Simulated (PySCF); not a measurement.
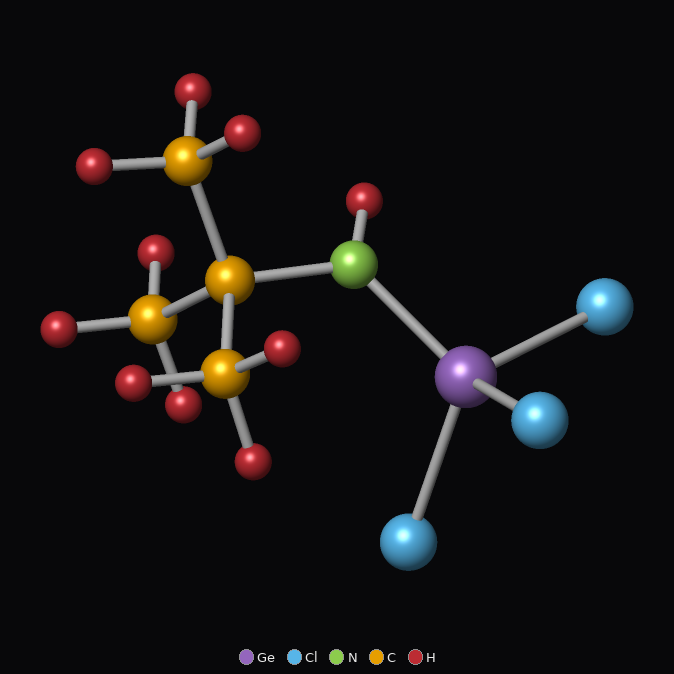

The picture comes from a calculation with PySCF.

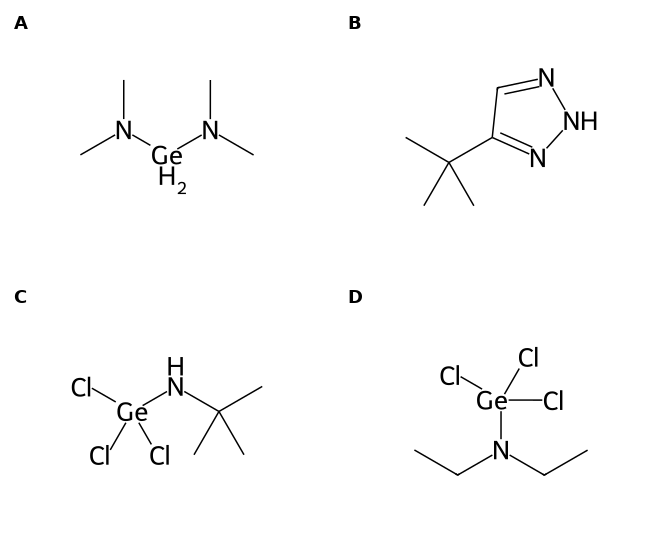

> The first picture shows one of the molecules drawn in the second. Which?

C, `CC(C)(C)[NH][Ge]([Cl])([Cl])[Cl]`.

Run times: 4 timed runs behind this (inputs of 19 to 21 atoms) took 72 s to 2.5 min of wall time each, on 1 to 2 threads of various AMD EPYC and Intel Xeon processors. The hosts were shared, so the times are rough.
